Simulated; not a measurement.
# 93SiO₂–7Al₂O₃ (mol %) glass: distribution of bond angles

A 93SiO₂–7Al₂O₃ (mol %) glass at 2.36 g/cm³. The cell comes from a melt at 5000 K, run with the pair potential of Pedone and co-workers (2006) and cooled to 300 K at 50 K/ps. After that cell and atoms were relaxed with PBE, which took the density from 2.27 to 2.36 g/cm³.

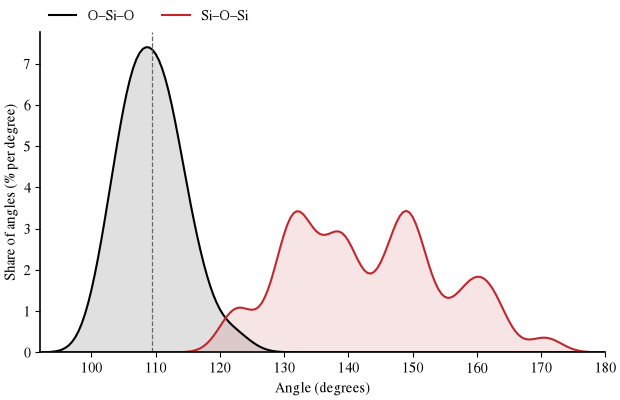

The O–Si–O angles average 109.5° with a standard deviation of 4.7°; every Si atom has four neighbours, and a regular tetrahedron has 109.5° (dashed). The Si–O–Si angles average 143.0° with a standard deviation of 11.9°. So the units are much alike, while the way they join varies: that is where the disorder of the network sits. The curves are smoothed by 2.5°.

Unless a measurement is named, the values are calculated.

Cost of the run (cell relaxation, PBE, Al2Si13O29, 88 atoms, k-mesh 1×1×1, cutoff 420 eV): 63 s of wall time on 4 threads of Intel Xeon at 2.60GHz (Ice Lake), shared host.
